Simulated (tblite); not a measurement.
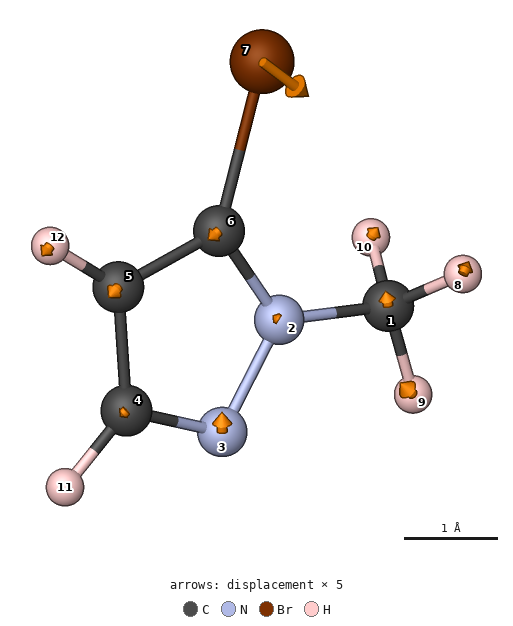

This is a relaxation of C4H5BrN2. The starting structure is drawn; orange arrows show the displacements, 5 times their true length. The two geometries are superimposed by the best rigid fit.

A ball-and-stick model, seen at a tilt.

Method: GFN2-xTB geometry optimisation, gas phase (tblite). 

**Which element moves most?**

Bromine: up to 0.16 Å, against 0.05 Å for hydrogen.

**What did the optimiser do to the structure, and how much energy did it gain?**

After 25 geometry steps the energy has fallen by 13.4 kJ/mol. Br7 moves most after the best rigid fit: 0.16 Å. By element the largest moves are Br 0.16 Å, H 0.05 Å, N 0.05 Å, C 0.04 Å. Some distances before and after: N2–N3 1.363 → 1.326 Å, C6–Br7 1.899 → 1.874 Å, C4–H11 1.086 → 1.071 Å, N3–C4 1.332 → 1.320 Å. Bond angles that change, for instance: N2–C6–Br7 127.9° → 121.4°, C5–C6–Br7 125.4° → 130.6°, N2–N3–C4 103.3° → 106.7°.
